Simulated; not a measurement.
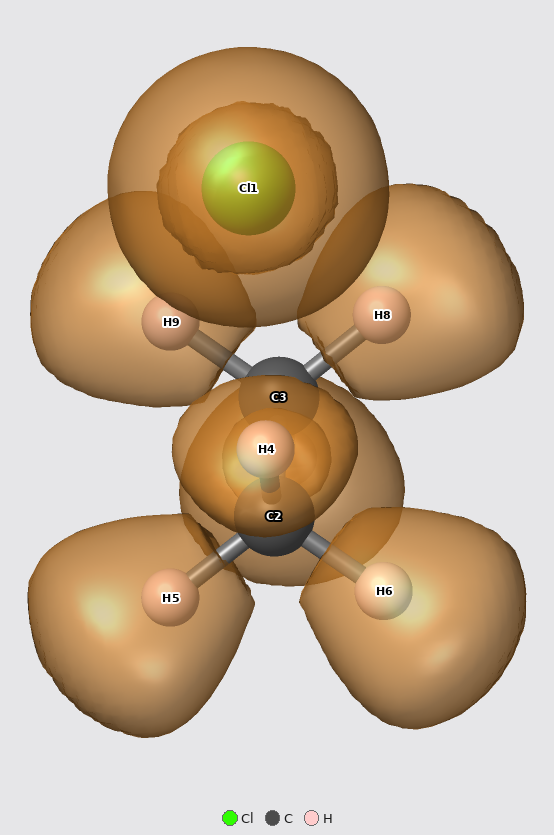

Figure 1: Cl···C2H6 (charge −1). Isosurface of the electron localisation function at 0.8 (orange), seen at an oblique angle. Only the valence region is drawn (cores and ρ < 0.01 e/Å³ removed).

Geometry: PBE0-D4/def2-TZVPD.

Computed with an electronic-structure code, RKS PBE0-D4/def2-TZVPPD.

```
atom    x (Å)    y (Å)    z (Å)
  Cl   0.4559  -1.9659  -2.6421
   C   0.1511  -0.4164   0.6458
   C  -0.2645   0.9085   0.0315
   H   0.3321  -1.1461  -0.1514
   H   1.0668  -0.3118   1.2379
   H  -0.6270  -0.8101   1.3086
   H  -0.4607   1.6796   0.7861
   H  -1.1655   0.7839  -0.5738
   H   0.5118   1.2784  -0.6426
```

Q: Describe the localisation domains.

A: The surface consists of one region between bonded C–C atoms (shared pairs), six regions around hydrogen nuclei and one region wrapped around Cl (its valence shell).

Values along some short contacts:
Cl1···H4 (2.63 Å): the ELF dips to about 0.05 between them: a weak contact between the two molecules. C–C (1.52 Å): the ELF peaks at about 0.95 between the atoms: a shared electron pair.

Time and hardware: the PBE0-D4/def2-TZVPPD run behind this (9 atoms in its input) took 2 s (wall time) on 4 threads of Arm Neoverse V1. Launch command: `dft run in.yaml --threads 4 --pin off --events-out ev --progress --plain --max-ram 9574MiB`. The host was shared, and the program was a development build.
